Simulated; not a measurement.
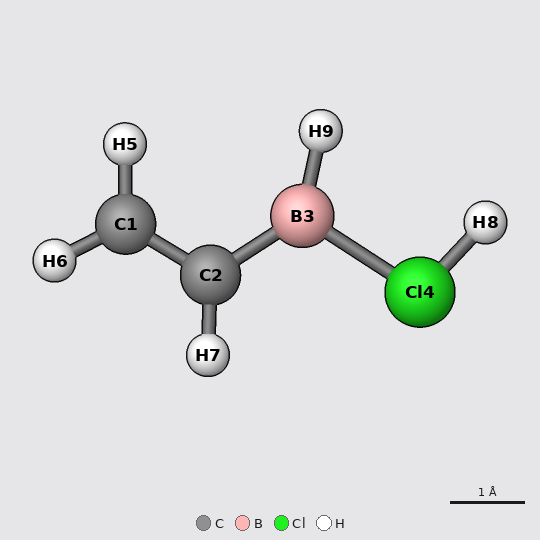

The view is orthographic, and the bar gives the scale. The species has charge +1 and is a spin singlet. The computed structure is the end point of a PBE0-D4/def2-TZVP optimisation. No frequency run is at hand to confirm it as a minimum.

Write Cartesian coordinates in Å in the frame of the picture: x to the right, y up, z towards the viewer, origin at the mean of the atomic positions.

```xyz
9
C2H5BCl
C   -1.69   0.16  -0.12
C   -0.54  -0.54  -0.01
B    0.71   0.27   0.03
Cl   2.31  -0.77   0.19
H   -1.70   1.24  -0.17
H   -2.66  -0.34  -0.16
H   -0.57  -1.62   0.04
H    3.19   0.18   0.20
H    0.96   1.42  -0.01
```

Cost: the PBE0-D4/def2-TZVP run behind this (9 atoms in its input) took 18 s on 2 threads of AMD EPYC 7B13. The host was shared with other jobs. The program was a development build.
